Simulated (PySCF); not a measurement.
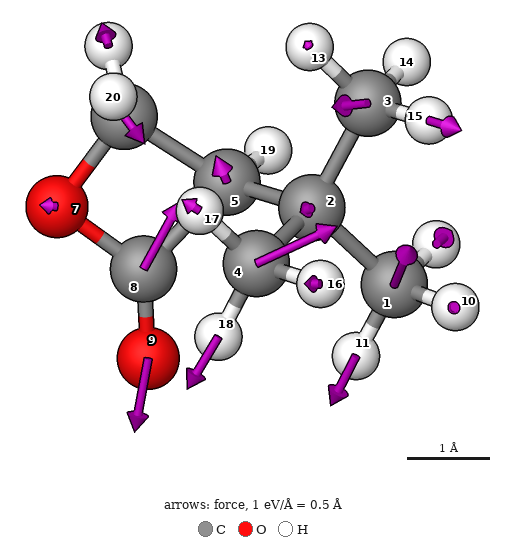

Starting geometry of C7H12O2 with the computed forces as purple arrows. Style: ball-and-stick. Shown from a free direction.

The start comes from GFN2-xTB. Its atoms were then displaced at random by about 0.01 Å.

Level of theory: PBE0-D3(BJ)/def2-SVP geometry optimisation, gas phase (PySCF). 

Q: What follows when this structure is relaxed?

A: It isn't relaxed: the largest force vector, on a C atom, is 2.32 eV/Å. The final displacements follow the starting forces only in part (cosine between the two patterns 0.61). The atom that moves furthest after the best rigid fit is an H atom (0.045 Å). By element the largest moves are H 0.045 Å, C 0.033 Å, O 0.021 Å. Among the contacts that change: C–H 1.058 → 1.101 Å, C–H 1.078 → 1.099 Å, C–O 1.170 → 1.188 Å, C–H 1.118 → 1.101 Å. Bond angles that change, for instance: C–C–O 134.7° → 137.6°, C–C–H 107.9° → 110.6°, H–C–H 110.9° → 108.2°. After 6 geometry steps the energy has fallen by 4.15 kcal/mol. The run took 2.9 min on 1 thread of Intel(R) Xeon(R) Processor @ 2.70GHz, with other jobs on the host.
